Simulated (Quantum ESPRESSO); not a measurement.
# The band structure of 2H-WS₂, 1 layer

2H-WS₂, 1 layer, a = 3.186 Å in the plane. The bands below were computed with PBE in Quantum ESPRESSO. Dots are the computed points. Zero is the top of the valence band.

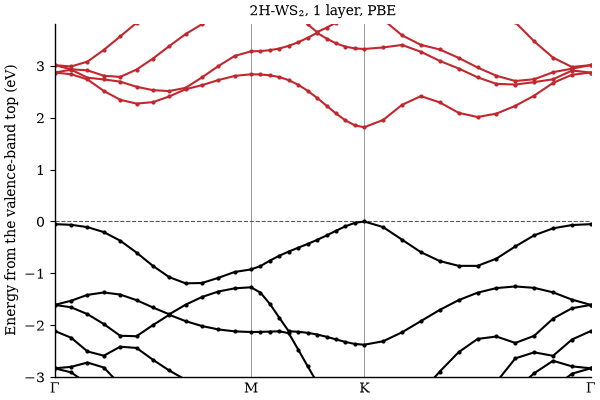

Both band edges lie at K on this path. The gap is 1.82 eV and direct on this path, to within 0.01 eV. PBE as a rule gives too small a gap, so the measured one is probably larger. Spin–orbit coupling is left out.

| point | highest filled (eV) | lowest empty (eV) | difference (eV) |
| --- | --- | --- | --- |
| Γ | −0.05 | 2.87 | 2.92 |
| M | −0.92 | 2.84 | 3.76 |
| K | 0.00 | 1.82 | 1.82 |

Measured cost of this study's runs, whether or not they are used above (Quantum ESPRESSO's pw.x, PBE, WS2, 3 atoms, cutoff 40 Ry), all on 4 MPI ranks of Arm Neoverse V1, shared host:

| run | k-mesh | wall time |
| --- | --- | --- |
| SCF | 12×12×1 | 14 s |
| bands at fixed density | – | 13 s |

Each time is that of one step. Some steps read the files of earlier runs, which need not all be listed here.

[This study's Quantum ESPRESSO runs used version 7.5.]
